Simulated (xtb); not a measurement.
Geometry relaxation of C2H5OZn (part 3 of 4)

Continued. System: C2H5OZn, multiplicity 2. Method: GFN2-xTB (xtb 6.7.1). 

Geometry of the input (Å):
```
C  -0.7187  0.7194  0.9697
O  -0.1242  -0.3158  0.2249
C  0.6212  0.1446  -0.9291
Zn 0.8600  -1.8189  -1.0501
H  -1.2525  0.2576  1.7994
H  0.0416  1.4069  1.3608
H  1.4069  0.8300  -0.5926
H  -0.0505  0.7146  -1.5802
H  0.6413  -3.2261  -0.5554
```

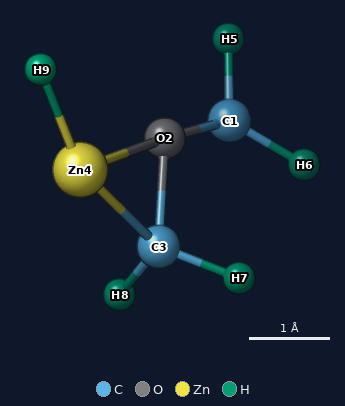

*The geometry at step 2 of the log (ball-and-stick view, seen at a tilt; atoms are numbered from 1 in the order of the input).*

### What the program printed, continued
```
          ...................................................
          :                      SETUP                      :
          :.................................................:
          :  # basis functions                  21          :
          :  # atomic orbitals                  21          :
          :  # shells                           13          :
          :  # electrons                        21          :
          :  max. iterations                   250          :
          :  Hamiltonian                  GFN2-xTB          :
          :  restarted?                      false          :
          :  GBSA solvation                  false          :
          :  PC potential                    false          :
          :  electronic temp.          300.0000000     K    :
          :  accuracy                    1.0000000          :
          :  -> integral cutoff          0.2500000E+02      :
          :  -> integral neglect         0.1000000E-07      :
          :  -> SCF convergence          0.1000000E-05 Eh   :
          :  -> wf. convergence          0.1000000E-03 e    :
          :  Broyden damping             0.4000000          :
          :  net charge                          0          :
          :  unpaired electrons                  1          :
          ...................................................

 iter      E             dE          RMSdq      gap      omega  full diag
   1    -11.4203906 -0.114204E+02  0.816E-05    2.59       0.0  T
   2    -11.4203906 -0.448530E-11  0.462E-05    2.59     721.3  T
   3    -11.4203906 -0.373035E-12  0.175E-05    2.59    1904.9  T

   *** convergence criteria satisfied after 3 iterations ***

         #    Occupation            Energy/Eh            Energy/eV
      -------------------------------------------------------------
         1        2.0000           -0.7111598             -19.3516
       ...           ...                  ...                  ...
         5        2.0000           -0.5338727             -14.5274
         6        2.0000           -0.5249460             -14.2845
         7        2.0000           -0.4796686             -13.0524
         8        2.0000           -0.4529710             -12.3260
         9        2.0000           -0.4460199             -12.1368
        10        2.0000           -0.3838372             -10.4447
        11        1.0000           -0.2900009              -7.8913 (HOMO)
        12                         -0.1946369              -5.2963 (LUMO)
        13                         -0.0980941              -2.6693
        14                         -0.0096238              -0.2619
        15                          0.0890406               2.4229
        16                          0.1453985               3.9565
       ...                                ...                  ...
        21                          0.6876280              18.7113
      -------------------------------------------------------------
                  HL-Gap            0.0953640 Eh            2.5950 eV
             Fermi-level           -0.2896190 Eh           -7.8809 eV

 SCC (total)                   0 d,  0 h,  0 min,  0.001 sec
 SCC setup                      ...        0 min,  0.000 sec (  2.324%)
 Dispersion                     ...        0 min,  0.000 sec (  0.975%)
 classical contributions        ...        0 min,  0.000 sec (  0.521%)
 integral evaluation            ...        0 min,  0.000 sec ( 20.222%)
 iterations                     ...        0 min,  0.000 sec ( 28.998%)
 molecular gradient             ...        0 min,  0.000 sec ( 43.120%)
 printout                       ...        0 min,  0.000 sec (  3.219%)

         :::::::::::::::::::::::::::::::::::::::::::::::::::::
         ::                     SUMMARY                     ::
         :::::::::::::::::::::::::::::::::::::::::::::::::::::
         :: total energy             -11.326544878548 Eh    ::
         :: gradient norm              0.000586262091 Eh/a0 ::
         :: HOMO-LUMO gap              2.594985688586 eV    ::
         ::.................................................::
         :: SCC energy               -11.420388378239 Eh    ::
         :: -> isotropic ES            0.042477126298 Eh    ::
         :: -> anisotropic ES          0.001341848809 Eh    ::
         :: -> anisotropic XC          0.005825120537 Eh    ::
         :: -> dispersion             -0.004171352131 Eh    ::
         :: repulsion energy           0.093843499690 Eh    ::
         :: add. restraining           0.000000000000 Eh    ::
         :: total charge               0.000000000000 e     ::
         :::::::::::::::::::::::::::::::::::::::::::::::::::::

           -------------------------------------------------
          |                Numerical Hessian                |
           -------------------------------------------------
step length          :   0.00500
SCC accuracy         :   0.30000
Hessian scale factor :   1.00000
frozen atoms in %    :   0.00000    0
RMS gradient         :   0.00059
estimated CPU  time      0.00 min

writing file <hessian>.

 projected vibrational frequencies (cm⁻¹)
eigval :       -0.00    -0.00    -0.00    -0.00     0.00     0.00
eigval :       77.87   154.47   243.13   270.46   334.12   376.69
eigval :      517.12   555.15   572.58   905.69  1090.33  1153.80
eigval :     1199.90  1235.17  1370.54  1461.83  1662.89  2896.59
eigval :     2923.86  3069.52  3139.87
           -------------------------------------------------
          |                Property Printout                |
           -------------------------------------------------

    * Orbital Energies and Occupations

         #    Occupation            Energy/Eh            Energy/eV
      -------------------------------------------------------------
         1        2.0000           -0.7111598             -19.3516
         2        2.0000           -0.6374405             -17.3456
         3        2.0000           -0.5937613             -16.1571
         4        2.0000           -0.5439553             -14.8018
         5        2.0000           -0.5338727             -14.5274
         6        2.0000           -0.5249459             -14.2845
         7        2.0000           -0.4796689             -13.0525
         8        2.0000           -0.4529710             -12.3260
         9        2.0000           -0.4460198             -12.1368
        10        2.0000           -0.3838372             -10.4447
        11        1.0000           -0.2900009              -7.8913 (HOMO)
        12                         -0.1946371              -5.2963 (LUMO)
        13                         -0.0980944              -2.6693
        14                         -0.0096238              -0.2619
        15                          0.0890405               2.4229
        16                          0.1453986               3.9565
        17                          0.1780868               4.8460
        18                          0.2028210               5.5190
        19                          0.2501811               6.8078
        20                          0.3312827               9.0147
        21                          0.6876278              18.7113
      -------------------------------------------------------------
                  HL-Gap            0.0953638 Eh            2.5950 eV
             Fermi-level           -0.2896190 Eh           -7.8809 eV

     #   Z          covCN         q      C6AA      α(0)
     1   6 c        2.723    -0.017    28.415     8.726
     2   8 o        2.145    -0.224    17.677     5.678
     3   6 c        3.547    -0.046    22.469     6.935
     4  30 zn       2.168     0.224   122.578    21.627
     5   1 h        0.926     0.036     2.500     2.472
     6   1 h        0.926     0.028     2.616     2.529
     7   1 h        0.924     0.031     2.575     2.510
     8   1 h        0.924     0.038     2.477     2.461
     9   1 h        0.887    -0.070     4.624     3.366

 Mol. C6AA /au·bohr⁶  :       1129.885104
 Mol. C8AA /au·bohr⁸  :      39531.454301
 Mol. α(0) /au        :         56.305505

Wiberg/Mayer (AO) data.
largest (>0.10) Wiberg bond orders for each atom

 ---------------------------------------------------------------------------
     #   Z sym  total        # sym  WBO       # sym  WBO       # sym  WBO
 ---------------------------------------------------------------------------
     1   6 c    3.260 --     2 o    1.237     6 h    0.976     5 h    0.975
     2   8 o    2.417 --     1 c    1.237     3 c    0.926     4 zn   0.226
     3   6 c    3.821 --     7 h    0.967     8 h    0.963     2 o    0.926
                             4 zn   0.726     9 h    0.196
     4  30 zn   1.799 --     9 h    0.792     3 c    0.726     2 o    0.226
     5   1 h    0.999 --     1 c    0.975
     6   1 h    0.999 --     1 c    0.976
     7   1 h    0.999 --     3 c    0.967
     8   1 h    0.998 --     3 c    0.963
     9   1 h    0.995 --     4 zn   0.792     3 c    0.196
 ---------------------------------------------------------------------------

Topologies differ in total number of bonds
Writing topology from bond orders to xtbtopo.mol

molecular dipole:
                 x           y           z       tot (Debye)
 q only:        0.327      -0.046      -0.368
   full:        0.372       0.378      -0.253       1.492
molecular quadrupole (traceless):
                xx          xy          yy          xz          yz          zz
 q only:       -0.209      -1.092      -0.815      -1.278       1.706       1.024
  q+dip:       -0.025       0.687      -1.565      -0.009       0.178       1.589
   full:        1.575       0.009      -4.460       0.362       1.289       2.885

           -------------------------------------------------
          |                Geometry Summary                 |
           -------------------------------------------------

      molecular mass/u    :      110.4383630
   center of mass at/Å    :        0.4864175      -1.0443618      -0.5854032
  moments of inertia/u·Å² :        0.2747762E+02   0.1994368E+03   0.2228983E+03
rotational constants/cm⁻¹ :        0.6135042E+00   0.8452618E-01   0.7562925E-01

 * 8 selected distances

     #   Z          #   Z                                           value/Å
Molecule has no symmetry elements
It seems to be the C1 point group
     1   6 c        2   8 o                                       1.3614123
     2   8 o        3   6 c                                       1.4470050
     3   6 c        4  30 zn                                      1.9872085 (max)
     1   6 c        5   1 h                                       1.0744411 (min)
     1   6 c        6   1 h                                       1.0773029
     3   6 c        7   1 h                                       1.0945078
     3   6 c        8   1 h                                       1.0941874
     4  30 zn       9   1 h                                       1.5054638

 * 4 distinct bonds (by element types)

   Z      Z             #   av. dist./Å        max./Å        min./Å
   1 H    6 C           4     1.0851098     1.0945078     1.0744411
   6 C    8 O           2     1.4042087     1.4470050     1.3614123
   1 H   30 Zn          1     1.5054638     1.5054638     1.5054638
   6 C   30 Zn          1     1.9872085     1.9872085     1.9872085

           -------------------------------------------------
          |               Frequency Printout                |
           -------------------------------------------------
 projected vibrational frequencies (cm⁻¹)
eigval :       -0.00    -0.00    -0.00    -0.00     0.00     0.00
eigval :       77.87   154.47   243.13   270.46   334.12   376.69
eigval :      517.12   555.15   572.58   905.69  1090.33  1153.80
eigval :     1199.90  1235.17  1370.54  1461.83  1662.89  2896.59
eigval :     2923.86  3069.52  3139.87
 reduced masses (amu)
   1: 23.05   2: 38.85   3: 43.55   4: 51.80   5: 18.14   6: 18.95   7: 12.75   8: 26.50
   9:  2.80  10:  3.11  11: 13.21  12:  8.28  13:  5.85  14: 10.69  15:  4.19  16: 11.02
  17:  4.99  18:  2.67  19:  5.26  20: 11.55  21:  3.29  22:  1.82  23:  1.97  24:  2.03
  25:  1.46  26:  1.44  27:  2.09
 IR intensities (km·mol⁻¹)
   1:  1.79   2:  0.27   3:  0.02   4:  0.54   5:  0.76   6:  0.47   7:  6.89   8:  9.32
   9:  9.65  10: 51.78  11: 30.02  12: 38.24  13: 21.12  14: 36.80  15: 83.13  16:  6.95
  17:  4.76  18: 14.58  19: 41.48  20: 55.21  21: 13.04  22:  2.29  23:454.75  24: 56.36
  25: 55.58  26: 33.82  27: 31.28
 Raman intensities (Ä⁴*amu⁻¹)
   1:  0.00   2:  0.00   3:  0.00   4:  0.00   5:  0.00   6:  0.00   7:  0.00   8:  0.00
   9:  0.00  10:  0.00  11:  0.00  12:  0.00  13:  0.00  14:  0.00  15:  0.00  16:  0.00
  17:  0.00  18:  0.00  19:  0.00  20:  0.00  21:  0.00  22:  0.00  23:  0.00  24:  0.00
  25:  0.00  26:  0.00  27:  0.00
 output can be read by thermo (or use thermo option).
 writing <g98.out> molden fake output.
 recommended (thermochemical) frequency scaling factor: 1.0
           -------------------------------------------------
          |             Thermodynamic Functions             |
           -------------------------------------------------

c1  symmetry found (for desy threshold:  0.10E+00) used in thermo

          ...................................................
          :                      SETUP                      :
          :.................................................:
          :  # frequencies                          21      :
          :  # imaginary freq.                       0      :
          :  linear?                             false      :
          :  only rotor calc.                    false      :
          :  symmetry                               c1      :
          :  rotational number                       1      :
          :  scaling factor                  1.0000000      :
          :  rotor cutoff                   50.0000000 cm⁻¹ :
          :  imag. cutoff                  -20.0000000 cm⁻¹ :
          :.................................................:

    mode    ω/cm⁻¹     T·S(HO)/kcal·mol⁻¹    T·S(FR)/kcal·mol⁻¹   T·S(vib)
   ------------------------------------------------------------------------
       1     77.87    -1.17590 ( 85.47%)    -0.92490 ( 14.53%)    -1.13942
       2    154.47    -0.78009 ( 98.91%)    -0.72218 (  1.09%)    -0.77946
       3    243.13    -0.53066 ( 99.82%)    -0.58788 (  0.18%)    -0.53076
       4    270.46    -0.47503 ( 99.88%)    -0.55634 (  0.12%)    -0.47513
   ------------------------------------------------------------------------

   temp. (K)  partition function   enthalpy   heat capacity  entropy
                                   cal/mol     cal/K/mol   cal/K/mol   J/K/mol
 298.15  VIB   23.2                 2385.059     15.419     14.121
         ROT  0.844E+05              888.752      2.981     25.524
         INT  0.196E+07             3273.811     18.400     39.645
         TR   0.112E+28             1481.254      4.968     39.996
         TOT                        4755.0650    23.3685    79.6408   333.2171

       T/K    H(0)-H(T)+PV         H(T)/Eh          T*S/Eh         G(T)/Eh
   ------------------------------------------------------------------------
    298.15    0.757768E-02    0.650139E-01    0.378399E-01    0.271740E-01
   ------------------------------------------------------------------------

         :::::::::::::::::::::::::::::::::::::::::::::::::::::
         ::                  THERMODYNAMIC                  ::
         :::::::::::::::::::::::::::::::::::::::::::::::::::::
         :: total free energy         -11.299370920278 Eh   ::
         ::.................................................::
         :: total energy              -11.326544878545 Eh   ::
         :: zero point energy           0.057436195554 Eh   ::
         :: G(RRHO) w/o ZPVE           -0.030262237287 Eh   ::
         :: G(RRHO) contrib.            0.027173958267 Eh   ::
         :::::::::::::::::::::::::::::::::::::::::::::::::::::

optimized geometry written to: xtbopt.coord

           -------------------------------------------------
          | TOTAL ENERGY              -11.326544878545 Eh   |
          | TOTAL ENTHALPY            -11.261531004565 Eh   |
          | TOTAL FREE ENERGY         -11.299370920278 Eh   |
          | GRADIENT NORM               0.000586281540 Eh/α |
          | HOMO-LUMO GAP               2.594979743477 eV   |
           -------------------------------------------------

------------------------------------------------------------------------
------------------------------------------------------------------------
 total:
 *  cpu-time:     0 d,  0 h,  0 min,  0.085 sec
 * ratio c/w:     1.000 speedup
 SCF:
 *  cpu-time:     0 d,  0 h,  0 min,  0.002 sec
 * ratio c/w:     1.000 speedup
 ANC optimizer:
 *  cpu-time:     0 d,  0 h,  0 min,  0.023 sec
 * ratio c/w:     1.000 speedup
 analytical hessian:
 *  cpu-time:     0 d,  0 h,  0 min,  0.055 sec
 * ratio c/w:     1.000 speedup
```

### File vibspectrum
```
$vibrational spectrum
#  mode     symmetry     wave number   IR intensity    selection rules
#                         cm**(-1)      (km*mol⁻¹)        IR
     1                      -0.00         0.00000          -
     2                      -0.00         0.00000          -
     3                      -0.00         0.00000          -
     4                      -0.00         0.00000          -
     5                       0.00         0.00000          -
     6                       0.00         0.00000          -
     7        a             77.87         6.89231         YES
     8        a            154.47         9.31969         YES
     9        a            243.13         9.64972         YES
    10        a            270.46        51.78233         YES
    11        a            334.12        30.01700         YES
    12        a            376.69        38.24219         YES
    13        a            517.12        21.11762         YES
    14        a            555.15        36.80125         YES
    15        a            572.58        83.13040         YES
    16        a            905.69         6.95469         YES
    17        a           1090.33         4.76398         YES
    18        a           1153.80        14.57567         YES
    19        a           1199.90        41.47980         YES
    20        a           1235.17        55.21053         YES
    21        a           1370.54        13.04472         YES
    22        a           1461.83         2.29361         YES
    23        a           1662.89       454.74562         YES
    24        a           2896.59        56.36048         YES
    25        a           2923.86        55.57659         YES
    26        a           3069.52        33.82430         YES
    27        a           3139.87        31.28324         YES
$end
```

### Trajectory as extended XYZ (Å, eV, eV/Å), 17 frames, from step=0 to step=16
```
9
Properties=species:S:1:pos:R:3 step=0 energy=-307.97098
C    -0.7187    0.7194    0.9697
O    -0.1242   -0.3158    0.2249
C     0.6212    0.1446   -0.9291
Zn    0.8600   -1.8189   -1.0501
H    -1.2525    0.2576    1.7994
H     0.0416    1.4069    1.3608
H     1.4069    0.8300   -0.5926
H    -0.0505    0.7146   -1.5802
H     0.6413   -3.2261   -0.5554
9
Properties=species:S:1:pos:R:3 step=1 energy=-308.14462
C    -0.6731    0.6716    1.0248
O    -0.1569   -0.3175    0.2024
C     0.6259    0.1431   -0.9288
Zn    0.8555   -1.8212   -1.0641
H    -1.2799    0.2452    1.8215
H     0.0358    1.4698    1.3038
H     1.4063    0.8249   -0.5748
H    -0.0336    0.7198   -1.5829
H     0.6451   -3.2235   -0.5545
9
Properties=species:S:1:pos:R:3 step=2 energy=-308.18912
C    -0.6524    0.6508    1.0440
O    -0.1851   -0.3086    0.1932
C     0.6250    0.1447   -0.9230
Zn    0.8517   -1.8204   -1.0631
H    -1.2654    0.2443    1.8315
H     0.0251    1.4790    1.2690
H     1.3983    0.8258   -0.5536
H    -0.0194    0.7198   -1.5935
H     0.6473   -3.2233   -0.5570
9
Properties=species:S:1:pos:R:3 step=3 energy=-308.20114
C    -0.6360    0.6433    1.0569
O    -0.2168   -0.3042    0.1765
C     0.6215    0.1449   -0.9213
Zn    0.8576   -1.8208   -1.0605
H    -1.2529    0.2500    1.8421
H     0.0228    1.4767    1.2526
H     1.3847    0.8263   -0.5313
H    -0.0057    0.7198   -1.6093
H     0.6499   -3.2238   -0.5582
9
Properties=species:S:1:pos:R:3 step=4 energy=-308.20463
C    -0.6318    0.6338    1.0672
O    -0.2344   -0.3034    0.1672
C     0.6196    0.1443   -0.9173
Zn    0.8662   -1.8215   -1.0592
H    -1.2281    0.2466    1.8674
H     0.0092    1.4942    1.2224
H     1.3756    0.8259   -0.5145
H     0.0053    0.7180   -1.6184
H     0.6434   -3.2258   -0.5673
```
